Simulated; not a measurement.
# Counting the atoms in a cell of GaP

GaP (space group Fm3̄m, No. 225), with a = 5.090 Å. The picture shows the structure after relaxing cell and atoms with PBEsol.

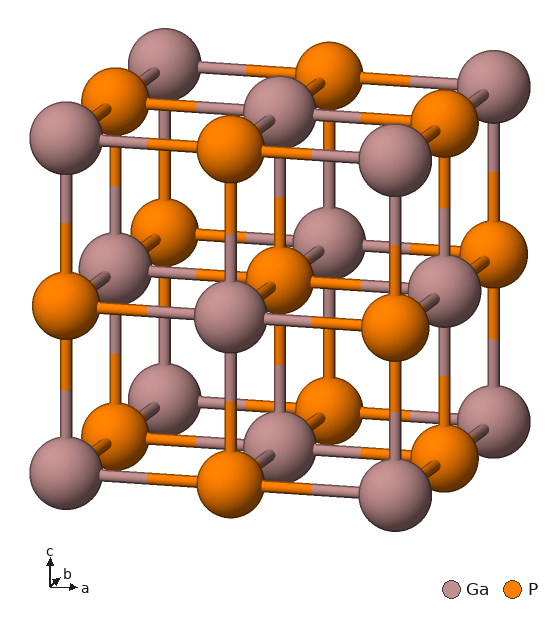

An atom on a face belongs half to this cell, one on an edge a quarter and one at a corner an eighth, since the neighbouring cells share it. That gives:

```
element        place  drawn  share of each  atoms
     Ga  at a corner      8            1/8      1
     Ga    on a face      6            1/2      3
      P   on an edge     12            1/4      3
      P       inside      1              1      1
```

So the cell holds 4 Ga and 4 P, which is four formula units of GaP.

Its volume is 131.86 Å³ and the atoms in it weigh 402.79 u, so the density is 402.79 × 1.6605 / 131.86 = 5.07 g/cm³.

This arrangement was built for the calculation; it isn't taken from a measured crystal.

Run time: 2.3 s on 4 threads of Arm Neoverse V2, shared host (cell relaxation, PBEsol, GaP, 2 atoms, k-mesh 12×12×12, cutoff 420 eV).
